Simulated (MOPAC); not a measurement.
# PM3 (COSMO dichloromethane) run of SiN2H5F (SMILES N[SiH](N)F)

Aim: a structure relaxation of SiN2H5F. 

The calculation is run with MOPAC 23.2.5.

4 further runs of the same task are left out: 4 set aside as unsound or not needed.

## (1) The molecule

The species is SiN2H5F (9 atoms), meant as a singlet with charge 0. SMILES: `N[SiH](N)F`. The run starts from this shape.

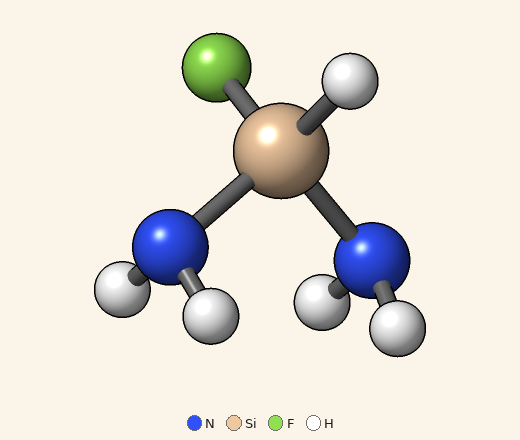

Viewed from a chosen angle; nitrogen blue, silicon light orange, fluorine green, hydrogen white.

## (2) A geometry optimisation at PM3 (COSMO dichloromethane)

The input, input.mop:

```
PM3 SHIFT=300 ITRY=100 RELSCF=10 EPS=8.93 CYCLES=200 GNORM=0.05 CHARGE=0 THREADS=1 AUX(PRECISION=6)


N   1.15737 1  0.18513 1  0.02534 1
Si  2.82283 1  0.03818 1  0.08168 1
N   3.22754 1  1.59774 1 -0.36044 1
F   3.24788 1 -0.17160 1  1.59317 1
H   0.85948 1  0.54134 1 -0.87355 1
H   0.85812 1  0.84231 1  0.73670 1
H   3.31977 1 -0.95505 1 -0.88018 1
H   2.91062 1  2.24058 1  0.35572 1
H   2.77681 1  1.85212 1 -1.22956 1
```

Command:

```bash
$ obabel -:"N[SiH](N)F" --gen3d -omop -xk "PM3 SHIFT=300 ITRY=100 RELSCF=10 EPS=8.93 CYCLES=200 GNORM=0.05 CHARGE=0 THREADS=1 AUX(PRECISION=6)" -O input.mop
$ mopac input.mop
```

input.out:

```text
MOPAC v23.2.5
PM3 CALCULATION RESULTS

 *  PM3        - The PM3 Hamiltonian to be used
 *
 *
 *
 *                 CHARGE ON SYSTEM = 0
 *
 *
 *
 *  EPS=8.93   - USE COSMO IMPLICIT SOLVATION MODEL
 *  THREADS=1  - MULTI-THREADING NOT USED
 *  CYCLES=    - DO A MAXIMUM OF 200 STEPS
 *  GNORM      - EXIT WHEN GRADIENT NORM DROPS BELOW 0.050
 *  RELSCF     - DEFAULT SCF CRITERION MULTIPLIED BY 10.0000
 *              (DEFAULT SCF CRITERION = 0.00010)
 *  SHIFT      - A DAMPING FACTOR OF  300.00 DEFINED
 *  ITRY=      - DO A MAXIMUM OF   100 ITERATIONS FOR SCF
 *  AUX        - OUTPUT AUXILIARY INFORMATION
PM3 SHIFT=300 ITRY=100 RELSCF=10 EPS=8.93 CYCLES=200 GNORM=0.05 CHARGE=0 THREADS=1 AUX(PRECISION=6)

   ATOM   CHEMICAL          X               Y               Z
  NUMBER   SYMBOL      (ANGSTROMS)     (ANGSTROMS)     (ANGSTROMS)

     1       N          1.15737000  *   0.18513000  *   0.02534000  *
     2      Si          2.82283000  *   0.03818000  *   0.08168000  *
     3       N          3.22754000  *   1.59774000  *  -0.36044000  *
     4       F          3.24788000  *  -0.17160000  *   1.59317000  *
     5       H          0.85948000  *   0.54134000  *  -0.87355000  *
     6       H          0.85812000  *   0.84231000  *   0.73670000  *
     7       H          3.31977000  *  -0.95505000  *  -0.88018000  *
     8       H          2.91062000  *   2.24058000  *   0.35572000  *
     9       H          2.77681000  *   1.85212000  *  -1.22956000  *

          CARTESIAN COORDINATES

    NO.       ATOM           X           Y           Z

     1         N          1.1574      0.1851      0.0253
     2        Si          2.8228      0.0382      0.0817
     3         N          3.2275      1.5977     -0.3604
     4         F          3.2479     -0.1716      1.5932
     5         H          0.8595      0.5413     -0.8735
     6         H          0.8581      0.8423      0.7367
     7         H          3.3198     -0.9551     -0.8802
     8         H          2.9106      2.2406      0.3557
     9         H          2.7768      1.8521     -1.2296

           Empirical Formula: H5 N2 Si F  =     9 atoms

      MOLECULAR POINT GROUP   :   Cs

      RHF CALCULATION, NO. OF DOUBLY OCCUPIED LEVELS = 13

          Geometry optimization using EF
  SCF CRITERION =    0.1000E-02

          DIAGONAL MATRIX USED AS START HESSIAN

 CYCLE:     1 TIME:   0.012 TIME LEFT:  2.00D  GRAD.:   187.601 HEAT: -104.7778
 CYCLE:     2 TIME:   0.004 TIME LEFT:  2.00D  GRAD.:   152.441 HEAT: -110.8974
 CYCLE:     3 TIME:   0.008 TIME LEFT:  2.00D  GRAD.:    67.429 HEAT: -116.9765
 CYCLE:     4 TIME:   0.012 TIME LEFT:  2.00D  GRAD.:    46.941 HEAT: -118.9884
 CYCLE:     5 TIME:   0.008 TIME LEFT:  2.00D  GRAD.:    35.165 HEAT: -119.8080
 CYCLE:     6 TIME:   0.004 TIME LEFT:  2.00D  GRAD.:    40.125 HEAT: -121.0194
 CYCLE:     7 TIME:   0.008 TIME LEFT:  2.00D  GRAD.:    57.920 HEAT: -121.8331
 CYCLE:     8 TIME:   0.004 TIME LEFT:  2.00D  GRAD.:    30.957 HEAT: -123.4880
 CYCLE:     9 TIME:   0.012 TIME LEFT:  2.00D  GRAD.:    29.597 HEAT: -123.8397
 CYCLE:    10 TIME:   0.008 TIME LEFT:  2.00D  GRAD.:    23.013 HEAT: -124.3319
 CYCLE:    11 TIME:   0.004 TIME LEFT:  2.00D  GRAD.:    39.006 HEAT: -124.7028
 CYCLE:    12 TIME:   0.004 TIME LEFT:  2.00D  GRAD.:    19.446 HEAT: -125.6402
 CYCLE:    13 TIME:   0.008 TIME LEFT:  2.00D  GRAD.:    16.177 HEAT: -126.4663
 CYCLE:    14 TIME:   0.004 TIME LEFT:  2.00D  GRAD.:    17.532 HEAT: -127.3049
 CYCLE:    15 TIME:   0.004 TIME LEFT:  2.00D  GRAD.:    12.410 HEAT: -127.9976
 CYCLE:    16 TIME:   0.004 TIME LEFT:  2.00D  GRAD.:     8.077 HEAT: -128.2143
 CYCLE:    17 TIME:   0.008 TIME LEFT:  2.00D  GRAD.:     9.237 HEAT: -128.3340
 CYCLE:    18 TIME:   0.004 TIME LEFT:  2.00D  GRAD.:     9.565 HEAT: -128.4770
 CYCLE:    19 TIME:   0.004 TIME LEFT:  2.00D  GRAD.:     5.919 HEAT: -128.5911
 CYCLE:    20 TIME:   0.008 TIME LEFT:  2.00D  GRAD.:     3.415 HEAT: -128.6096
 CYCLE:    21 TIME:   0.004 TIME LEFT:  2.00D  GRAD.:     2.646 HEAT: -128.6248
 CYCLE:    22 TIME:   0.004 TIME LEFT:  2.00D  GRAD.:     3.060 HEAT: -128.6403
 CYCLE:    23 TIME:   0.008 TIME LEFT:  2.00D  GRAD.:     3.428 HEAT: -128.6690
 CYCLE:    24 TIME:   0.004 TIME LEFT:  2.00D  GRAD.:     3.484 HEAT: -128.6872
 CYCLE:    25 TIME:   0.004 TIME LEFT:  2.00D  GRAD.:     3.731 HEAT: -128.7153
 CYCLE:    26 TIME:   0.004 TIME LEFT:  2.00D  GRAD.:     3.783 HEAT: -128.7266
 CYCLE:    27 TIME:   0.008 TIME LEFT:  2.00D  GRAD.:     3.404 HEAT: -128.7490
 CYCLE:    28 TIME:   0.004 TIME LEFT:  2.00D  GRAD.:     4.386 HEAT: -128.7554
 CYCLE:    29 TIME:   0.004 TIME LEFT:  2.00D  GRAD.:     5.161 HEAT: -128.7888
 CYCLE:    30 TIME:   0.008 TIME LEFT:  2.00D  GRAD.:     9.459 HEAT: -128.8070
 CYCLE:    31 TIME:   0.004 TIME LEFT:  2.00D  GRAD.:     5.277 HEAT: -128.8333
 CYCLE:    32 TIME:   0.004 TIME LEFT:  2.00D  GRAD.:     4.994 HEAT: -128.8629
 CYCLE:    33 TIME:   0.004 TIME LEFT:  2.00D  GRAD.:     3.992 HEAT: -128.9019
 CYCLE:    34 TIME:   0.008 TIME LEFT:  2.00D  GRAD.:     4.829 HEAT: -128.9214
 CYCLE:    35 TIME:   0.004 TIME LEFT:  2.00D  GRAD.:     5.689 HEAT: -128.9309
 CYCLE:    36 TIME:   0.012 TIME LEFT:  2.00D  GRAD.:     3.890 HEAT: -128.9402
 CYCLE:    37 TIME:   0.004 TIME LEFT:  2.00D  GRAD.:     1.285 HEAT: -128.9345
 CYCLE:    38 TIME:   0.004 TIME LEFT:  2.00D  GRAD.:     1.523 HEAT: -128.9394
 CYCLE:    39 TIME:   0.008 TIME LEFT:  2.00D  GRAD.:     1.527 HEAT: -128.9462
 CYCLE:    40 TIME:   0.004 TIME LEFT:  2.00D  GRAD.:     1.308 HEAT: -128.9502
 CYCLE:    41 TIME:   0.004 TIME LEFT:  2.00D  GRAD.:     1.063 HEAT: -128.9540
 CYCLE:    42 TIME:   0.012 TIME LEFT:  2.00D  GRAD.:     1.986 HEAT: -128.9754
 CYCLE:    43 TIME:   0.012 TIME LEFT:  2.00D  GRAD.:     0.947 HEAT: -128.9664
 CYCLE:    44 TIME:   0.004 TIME LEFT:  2.00D  GRAD.:     0.606 HEAT: -128.9650
 CYCLE:    45 TIME:   0.004 TIME LEFT:  2.00D  GRAD.:     0.877 HEAT: -128.9624
 CYCLE:    46 TIME:   0.004 TIME LEFT:  2.00D  GRAD.:     0.662 HEAT: -128.9637
 CYCLE:    47 TIME:   0.012 TIME LEFT:  2.00D  GRAD.:     0.782 HEAT: -128.9649
 CYCLE:    48 TIME:   0.023 TIME LEFT:  2.00D  GRAD.:     0.542 HEAT: -128.9652
 CYCLE:    49 TIME:   0.020 TIME LEFT:  2.00D  GRAD.:     0.349 HEAT: -128.9655

     TRUST RADIUS NOW LESS THAN  0.00010 OPTIMIZATION TERMINATING
      THE GEOMETRY MAY NOT BE COMPLETELY OPTIMIZED
      (TO CONTINUE, ADD 'LET DDMIN=0.0' TO THE KEYWORD LINE)

 -------------------------------------------------------------------------------
 PM3 SHIFT=300 ITRY=100 RELSCF=10 EPS=8.93 CYCLES=200 GNORM=0.05 CHARGE=0 THREADS=1 AUX(PRECISION=6)

     GEOMETRY OPTIMISED USING EIGENVECTOR FOLLOWING (EF).
     SCF FIELD WAS ACHIEVED

                              PM3 CALCULATION

          FINAL HEAT OF FORMATION =       -128.97539 KCAL/MOL =    -539.63304 KJ/MOL
          VAN DER WAALS AREA      =        107.36 SQUARE ANGSTROMS

          DIELECTRIC ENERGY       =         -0.24267 EV
          COSMO AREA              =        107.36 SQUARE ANGSTROMS
          COSMO VOLUME            =         94.19 CUBIC ANGSTROMS

          GRADIENT NORM           =          1.98608          =       0.66203 PER ATOM
          IONIZATION POTENTIAL    =          8.798091 EV
          HOMO LUMO ENERGIES (EV) =         -8.798  0.842
          NO. OF FILLED LEVELS    =         13
          MOLECULAR WEIGHT        =         80.1368         POINT GROUP:  Cs

          MOLECULAR DIMENSIONS (Angstroms)

            Atom       Atom       Distance
            H     8    H     5     3.83380
            H     7    H     6     3.55540
            F     4    H     9     3.43277

          SCF CALCULATIONS        =         73

          WALL-CLOCK TIME         =      0.367 SECONDS
          COMPUTATION TIME        =      0.365 SECONDS

   ATOM   CHEMICAL          X               Y               Z
  NUMBER   SYMBOL      (ANGSTROMS)     (ANGSTROMS)     (ANGSTROMS)

     1       N          0.97014439  *   0.04059115  *   0.15894769  *
     2      Si          2.75252525  *   0.13179495  *   0.04789131  *
     3       N          3.46537330  *   1.73165694  *  -0.31444564  *
     4       F          3.26432655  *  -0.21319251  *   1.53139131  *
     5       H          0.50120972  *  -0.17380432  *  -0.69638347  *
     6       H          0.52480946  *   0.83085750  *   0.58028299  *
     7       H          3.25197494  *  -0.89051628  *  -0.94381065  *
     8       H          3.10092017  *   2.48889448  *   0.22532556  *
     9       H          3.45694543  *   1.99187227  *  -1.27923417  *

                             CARTESIAN COORDINATES

   1    N        0.970144393     0.040591152     0.158947692
   2   Si        2.752525250     0.131794948     0.047891308
   3    N        3.465373296     1.731656936    -0.314445642
   4    F        3.264326552    -0.213192509     1.531391308
   5    H        0.501209724    -0.173804321    -0.696383471
   6    H        0.524809462     0.830857497     0.580282990
   7    H        3.251974940    -0.890516284    -0.943810653
   8    H        3.100920167     2.488894482     0.225325563
   9    H        3.456945430     1.991872274    -1.279234169

           Empirical Formula: H5 N2 Si F  =     9 atoms

      MOLECULAR POINT GROUP   :   Cs

                  EIGENVALUES
 -28.22439 -27.30363 -21.16470 -16.83668 -16.36721 -16.06209 -15.11707 -14.63108
 -13.47226 -12.79261 -11.11313  -9.97793  -8.79809   0.84191   1.38521   1.75603
   2.12801   4.60491   5.03791   5.77504   5.89890

              NET ATOMIC CHARGES AND DIPOLE CONTRIBUTIONS

  ATOM NO.   TYPE          CHARGE      No. of ELECS.   s-Pop       p-Pop
    1          N          -0.262419        5.2624     1.44687     3.81555
    2         Si           0.746759        3.2532     0.97899     2.27425
    3          N          -0.259662        5.2597     1.44750     3.81217
    4          F          -0.303873        7.3039     1.61397     5.68990
    5          H           0.057271        0.9427     0.94273
    6          H           0.050298        0.9497     0.94970
    7          H          -0.135755        1.1358     1.13575
    8          H           0.049646        0.9504     0.95035
    9          H           0.057735        0.9423     0.94227
 DIPOLE           X         Y         Z       TOTAL
 POINT-CHG.    -0.594     0.452    -1.609     1.773
 HYBRID        -1.118     1.280    -0.961     1.953
 SUM           -1.712     1.733    -2.570     3.541

          ATOMIC ORBITAL ELECTRON POPULATIONS

     Atom    s        px        py        pz
    1  N   1.44687   1.11475   1.42503   1.27577
    2 Si   0.97899   0.75006   0.79693   0.72726
    3  N   1.44750   1.66948   1.07263   1.07006
    4  F   1.61397   1.94120   1.95656   1.79215
    5  H   0.94273
    6  H   0.94970
    7  H   1.13575
    8  H   0.95035
    9  H   0.94227

 *                    *
 * JOB ENDED NORMALLY *
 *                    *

 TOTAL JOB TIME:             0.37 SECONDS

 == MOPAC DONE ==
```

It took 0.38 s on 1 thread of Arm Neoverse N1, shared host.

The path in brief:

| step | energy from the first frame kept (eV) | largest force (eV/Å) |
| --- | --- | --- |
| 0 | 0.0000 | 4.6721 |
| 2 | -0.5290 | 1.7464 |
| 4 | -0.6518 | 0.6319 |
| 6 | -0.7396 | 1.7136 |
| 8 | -0.8266 | 0.7818 |
| 10 | -0.8640 | 1.0659 |
| 12 | -0.9405 | 0.3304 |
| 14 | -1.0069 | 0.3468 |
| 16 | -1.0215 | 0.2104 |
| 18 | -1.0326 | 0.1287 |
| 20 | -1.0341 | 0.0525 |
| 22 | -1.0360 | 0.0880 |
| 24 | -1.0380 | 0.0755 |
| 26 | -1.0395 | 0.0773 |
| 28 | -1.0412 | 0.1107 |
| 30 | -1.0431 | 0.1463 |
| 32 | -1.0461 | 0.0902 |
| 34 | -1.0474 | 0.1450 |
| 36 | -1.0475 | 0.0244 |
| 38 | -1.0480 | 0.0304 |
| 40 | -1.0484 | 0.0253 |
| 42 | -1.0489 | 0.0246 |
| 44 | -1.0487 | 0.0245 |
| 46 | -1.0489 | 0.0173 |
| 48 | -1.0489 | 0.0073 |

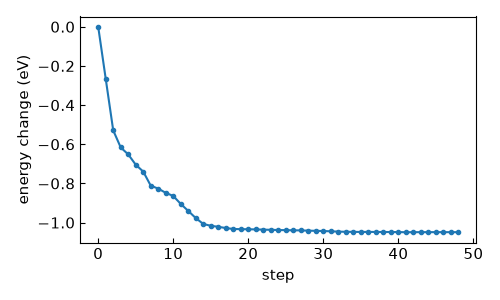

Energy along the run.

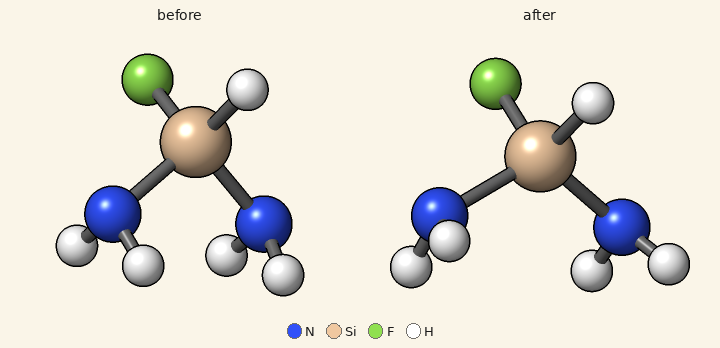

Before and after, at one scale.

After the run. Bond lengths: N1–Si2 1.788 Å, Si2–N3 1.789 Å, Si2–F4 1.607 Å, N1–H5 0.999 Å, N1–H6 1.000 Å, Si2–H7 1.509 Å, N3–H8 0.999 Å, N3–H9 0.999 Å. Some angles: N1–Si2–N3 117.1°, N1–Si2–F4 104.4°, N3–Si2–F4 104.6°, N1–Si2–H7 109.6°, N3–Si2–H7 109.9°, F4–Si2–H7 110.8°, Si2–N1–H5 115.2°, Si2–N1–H6 115.4°, Si2–N3–H8 115.0°, Si2–N3–H9 115.2°.

## (3) Outcome

At PM3 (COSMO dichloromethane):

```
         quantity            value
    dipole moment           3.54 D
      HOMO energy         -8.80 eV
      LUMO energy          0.84 eV
    HOMO–LUMO gap          9.64 eV
heat of formation  -129.0 kcal/mol
```

What this shows: At the final geometry: Bond lengths: N1–Si2 1.788 Å, Si2–N3 1.789 Å, Si2–F4 1.607 Å, N1–H5 0.999 Å, N1–H6 1.000 Å, Si2–H7 1.509 Å, N3–H8 0.999 Å, N3–H9 0.999 Å. Some angles: N1–Si2–N3 117.1°, N1–Si2–F4 104.4°, N3–Si2–F4 104.6°, N1–Si2–H7 109.6°, N3–Si2–H7 109.9°, F4–Si2–H7 110.8°, Si2–N1–H5 115.2°, Si2–N1–H6 115.4°, Si2–N3–H8 115.0°, Si2–N3–H9 115.2°. The optimisation stopped short of its gradient threshold. The optimisation took 48 steps and changed the energy by -1.049 eV.
